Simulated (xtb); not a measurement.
**SiHCl2O2 (SMILES [O][Si](O)(Cl)Cl): GFN2-xTB**

What is the vertical doublet–quartet gap of SiHCl2O2 at GFN2-xTB? 

Program for the calculation: xtb 6.7.1.

15 further runs of the same task are left out: 1 that didn't finish, 14 set aside as unsound or not needed.

## 1. The molecule

The species is SiHCl2O2 (6 atoms), meant as a doublet with charge 0. SMILES: `[O][Si](O)(Cl)Cl`. The coordinates come from a PBE0-D4/def2-TZVP relaxation. This is one conformer, not always the lowest.

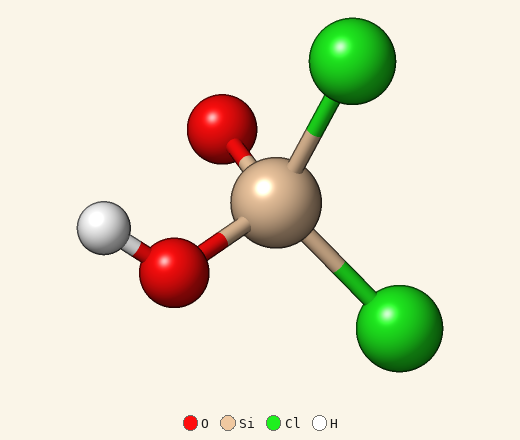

The structure, seen from a chosen angle (oxygen red, silicon light orange, chlorine green, hydrogen white).

## 2. Energy and gradient at GFN2-xTB

Input file .CHRG:

```
0
```

Input file .UHF:

```
1
```

Input file in.coord:

```
$coord angs
    -1.2261000     0.1809000     1.2116000  O
    -0.2709000     0.0412000    -0.1237000  Si
     1.0519000    -0.8558000     0.1149000  O
    -1.2184000    -0.7892000    -1.6960000  Cl
     0.1114000     2.0120000    -0.4342000  Cl
     1.5941000    -0.6532000     0.8812000  H
$end
```

On the command line:

```sh
$ xtb --grad --gfn 2 -- in.coord | tee in.out
```

Log:

```text
* xtb version 6.7.1
[...]
          :  # basis functions                  39          :
[...]
          :  # electrons                        31          :
[...]
          :  Hamiltonian                  GFN2-xTB          :
[...]
          :  net charge                          0          :
          :  unpaired electrons                  1          :
[...]
   *** convergence criteria satisfied after 23 iterations ***
[...]
         ::                     SUMMARY                     ::
         :::::::::::::::::::::::::::::::::::::::::::::::::::::
         :: total energy             -19.539944407207 Eh    ::
         :: gradient norm              0.090338461274 Eh/a0 ::
         :: HOMO-LUMO gap              7.896523481093 eV    ::
         ::.................................................::
         :: SCC energy               -19.595412626643 Eh    ::
         :: -> isotropic ES            0.064004688697 Eh    ::
         :: -> anisotropic ES          0.001380600192 Eh    ::
         :: -> anisotropic XC         -0.004254498877 Eh    ::
         :: -> dispersion             -0.005168450731 Eh    ::
         :: repulsion energy           0.055468219436 Eh    ::
         :: add. restraining           0.000000000000 Eh    ::
         :: total charge               0.000000000012 e     ::
         :::::::::::::::::::::::::::::::::::::::::::::::::::::
[...]
        16        1.1351           -0.4569839             -12.4352 (HOMO)
        17                         -0.1667920              -4.5386 (LUMO)
[...]
     #   Z          covCN         q      C6AA      α(0)
     1   8 O        0.770    -0.369    21.115     6.159
     2  14 Si       3.154     0.608   144.626    25.614
     3   8 O        1.575    -0.427    21.437     6.248
     4  17 Cl       0.807    -0.085   101.706    15.428
     5  17 Cl       0.807    -0.057   100.843    15.362
     6   1 H        0.812     0.331     0.633     1.249
[...]
     #   Z sym  total        # sym  WBO       # sym  WBO       # sym  WBO
 ---------------------------------------------------------------------------
     1   8 O    1.863 --     2 Si   1.451     5 Cl   0.241     4 Cl   0.106
     2  14 Si   4.536 --     1 O    1.451     3 O    1.193     4 Cl   0.997
                             5 Cl   0.883
     3   8 O    2.225 --     2 Si   1.193     6 H    0.870
     4  17 Cl   1.237 --     2 Si   0.997     1 O    0.106
     5  17 Cl   1.259 --     2 Si   0.883     1 O    0.241
     6   1 H    0.890 --     3 O    0.870
 ---------------------------------------------------------------------------
[...]
molecular dipole:
                 x           y           z       tot (Debye)
 q only:        0.877       0.112      -0.208
   full:        1.003       0.101      -0.316       2.686
molecular quadrupole (traceless):
[...]
          | TOTAL ENERGY              -19.539944407207 Eh   |
          | GRADIENT NORM               0.090338461274 Eh/α |
          | HOMO-LUMO GAP               7.896523481093 eV   |
           -------------------------------------------------
[...]
```

Standard error:

```text
normal termination of xtb
```

It took 0.033 s on 1 thread of AMD EPYC 9R45 (Zen 5), shared host.

## 3. The quartet at the same level

Input file input.xyz:

```xyz
6
start
O     -1.22610     0.18090     1.21160
Si    -0.27090     0.04120    -0.12370
O      1.05190    -0.85580     0.11490
Cl    -1.21840    -0.78920    -1.69600
Cl     0.11140     2.01200    -0.43420
H      1.59410    -0.65320     0.88120
```

On the command line:

```sh
$ xtb --grad -c 0 -u 3 --gfn2 -P 1 -- input.xyz > out.txt 2> xtb.err
```

Log:

```text
* xtb version 6.7.1
[...]
          :  # basis functions                  39          :
[...]
          :  # electrons                        31          :
[...]
          :  Hamiltonian                  GFN2-xTB          :
[...]
          :  net charge                          0          :
          :  unpaired electrons                  3          :
[...]
   *** convergence criteria satisfied after 30 iterations ***
[...]
         ::                     SUMMARY                     ::
         :::::::::::::::::::::::::::::::::::::::::::::::::::::
         :: total energy             -19.238107673894 Eh    ::
         :: gradient norm              0.133013921062 Eh/a0 ::
         :: HOMO-LUMO gap              1.098571429593 eV    ::
         ::.................................................::
         :: SCC energy               -19.293575893330 Eh    ::
         :: -> isotropic ES            0.051346608564 Eh    ::
         :: -> anisotropic ES         -0.002149222366 Eh    ::
         :: -> anisotropic XC         -0.020656521648 Eh    ::
         :: -> dispersion             -0.005171060662 Eh    ::
         :: repulsion energy           0.055468219436 Eh    ::
         :: add. restraining           0.000000000000 Eh    ::
         :: total charge               0.000000000074 e     ::
         :::::::::::::::::::::::::::::::::::::::::::::::::::::
[...]
        17        1.0000           -0.1684927              -4.5849 (HOMO)
        18                         -0.1281209              -3.4863 (LUMO)
[...]
     #   Z          covCN         q      C6AA      α(0)
     1   8 O        0.770    -0.337    20.498     6.068
     2  14 Si       3.154     0.465   149.923    26.079
     3   8 O        1.575    -0.459    22.081     6.341
     4  17 Cl       0.807     0.018    98.542    15.186
     5  17 Cl       0.807     0.012    98.745    15.201
     6   1 H        0.812     0.301     0.715     1.328
[...]
     #   Z sym  total        # sym  WBO       # sym  WBO       # sym  WBO
 ---------------------------------------------------------------------------
     1   8 O    1.979 --     2 Si   1.313     5 Cl   0.412     4 Cl   0.182
     2  14 Si   4.069 --     1 O    1.313     3 O    1.092     4 Cl   0.851
                             5 Cl   0.796
     3   8 O    2.158 --     2 Si   1.092     6 H    0.882
     4  17 Cl   1.213 --     2 Si   0.851     1 O    0.182     5 Cl   0.111
     5  17 Cl   1.371 --     2 Si   0.796     1 O    0.412     4 Cl   0.111
     6   1 H    0.909 --     3 O    0.882
 ---------------------------------------------------------------------------
[...]
molecular dipole:
                 x           y           z       tot (Debye)
 q only:        0.498       0.308      -0.547
   full:        0.545      -0.075       0.320       1.617
molecular quadrupole (traceless):
[...]
          | TOTAL ENERGY              -19.238107673894 Eh   |
          | GRADIENT NORM               0.133013921062 Eh/α |
          | HOMO-LUMO GAP               1.098571429593 eV   |
           -------------------------------------------------
[...]
```

Standard error:

```text
normal termination of xtb
```

Wall time 0.029 s (1 thread of AMD EPYC 9R45 (Zen 5), shared host).

## 4. Results

Level: GFN2-xTB.

```
                                        quantity          value
                           doublet: total energy   -19.53994 Eh
                          doublet: dipole moment         2.69 D
            doublet: HOMO energy (partly filled)      -12.44 eV
                            doublet: LUMO energy       -4.54 eV
                      doublet: dispersion energy  -13.57 kJ/mol
               doublet: largest force on an atom     3.507 eV/Å
         doublet: mean polarisability (D4 model)     70.1 bohr³
                           quartet: total energy   -19.23811 Eh
                          quartet: dipole moment         1.62 D
            quartet: HOMO energy (partly filled)       -4.58 eV
                            quartet: LUMO energy       -3.49 eV
                      quartet: dispersion energy  -13.58 kJ/mol
               quartet: largest force on an atom     4.374 eV/Å
         quartet: mean polarisability (D4 model)     70.2 bohr³
vertical energy of the quartet above the doublet       8.213 eV
```

What this shows: The method runs without spin polarisation, so open shells lack the exchange term that lowers high spin: such gaps come out too high and can have the wrong sign. The largest force (doublet) is 3.51 eV/Å: the shape isn't a stationary point for this species at this level. At this shape the quartet lies 8.21 eV (189 kcal/mol) above the doublet.
